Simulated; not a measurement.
C2H8AlFO···HF

Input

```
crystal:
  periodic: [false, false, false]
  atoms:
    - {symbol: Al, position_ang: [-0.341416, 0.373554, -0.189184]}
    - {symbol: C, position_ang: [1.539743, -0.322320, 0.182758]}
    - {symbol: C, position_ang: [-1.220276, -0.588500, -1.633582]}
    - {symbol: O, position_ang: [-0.269018, 2.074391, -0.054159]}
    - {symbol: H, position_ang: [-0.617147, -0.164166, 2.098989]}
    - {symbol: F, position_ang: [-1.333107, -0.151531, 1.366511]}
    - {symbol: H, position_ang: [1.007585, -0.122522, 1.652784]}
    - {symbol: F, position_ang: [0.587615, -0.149027, 2.609521]}
    - {symbol: H, position_ang: [2.372223, -0.072179, 0.854165]}
    - {symbol: H, position_ang: [1.851264, 0.204340, -0.732185]}
    - {symbol: H, position_ang: [1.600126, -1.393253, -0.021341]}
    - {symbol: H, position_ang: [-0.717258, -0.420441, -2.590940]}
    - {symbol: H, position_ang: [-2.259139, -0.267534, -1.758546]}
    - {symbol: H, position_ang: [-1.235559, -1.668811, -1.460712]}
    - {symbol: H, position_ang: [-0.965636, 2.667898, -0.323980]}
basis:
  gaussian: {orbitals: def2-TZVPP}
hamiltonian: {xc: pbe0, dispersion: d4}
output: {orbitals: {seedname: orbitals}}
```

Command:

```sh
dft run in.yaml --threads 4 --pin off --events-out ev --progress --plain --max-ram 46080MiB --backend cuda --devices 0, --max-vram 37GiB
```

A transition-state structure; geometry: PBE0-D4/def2-TZVP.

Theory: RKS PBE0-D4/def2-TZVPP.

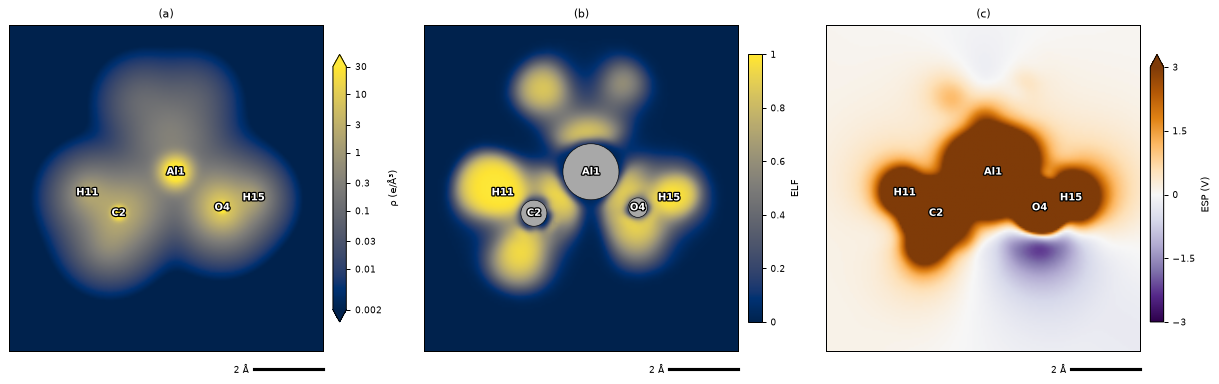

Figure 1. (a) total electron density; (b) electron localisation function; (c) electrostatic potential on the plane of atoms C2, Al1 and O4. Grey discs cover the atomic cores in the ELF map.

**Interpret the plot.**

The plane passes through Al, C, O and H nuclei.
Al–O (1.71 Å): ρ at the midpoint is about 0.89 e/Å³; the ELF peaks at about 0.85 in the valence shell of O, 0.6 Å from its nucleus, and is about 0.50 at the midpoint.
O–H (0.95 Å): ρ at the midpoint is about 3.8 e/Å³; the ELF climbs to about 1 towards the hydrogen, as it does in any bond to H (a covalent bond by its length).
C–Al (2.04 Å): ρ is about 0.57 e/Å³ halfway; the ELF peaks at about 0.95 between the atoms: a shared but strongly polarised pair.
The ELF also peaks beside O4, away from the bonds: lone-pair regions.
Outside the dense part of the complex the potential is most negative (−2.2 V) near O4.

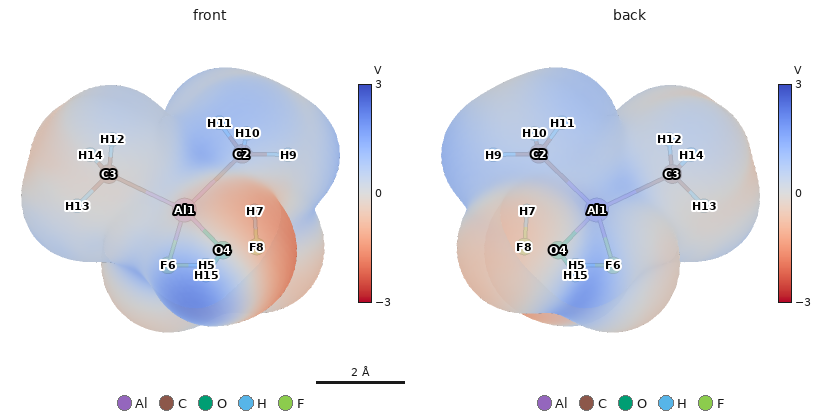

Figure 2. The electrostatic potential painted on the density surface at 0.002 e/bohr³, seen from the front and from behind; red is negative and blue positive.

**Describe the electrostatic potential map.**

The most negative region (about −1.7 V) lies over O4, the most positive (about +2.0 V) over H15. O4 is a likely acceptor of a hydrogen bond.

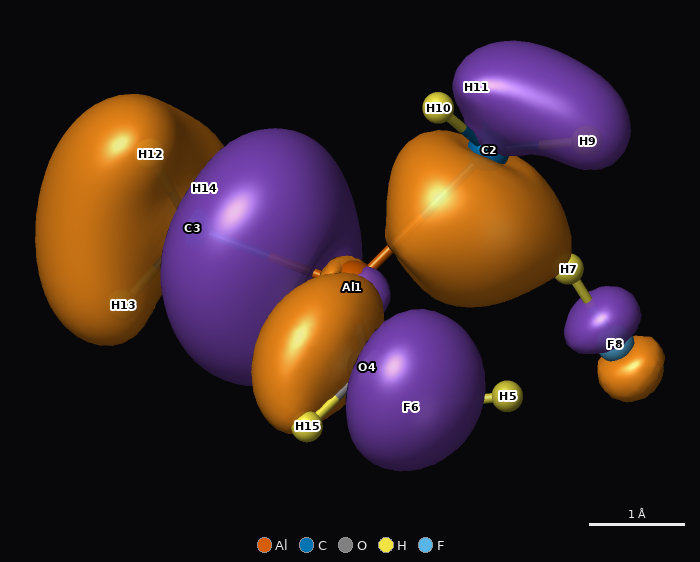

Figure 3. The HOMO at ±0.08 Å⁻³ᐟ² (orange and purple are the two phases), seen at a tilt.

**What is the character of this orbital?**

Its weight (Hirshfeld) is mainly on C3 (about 40 %), Al1 (about 15 %), O4 (about 15 %) and C2 (about 10 %). Its energy is −7.86 eV.

The PBE0-D4/def2-TZVPP run behind this (15 atoms in its input) needed 1.4 s of wall time on one NVIDIA H100 GPU, with 4 threads of AMD EPYC 7R13. The host and GPU were shared, so the time is rough. The program was a development build.
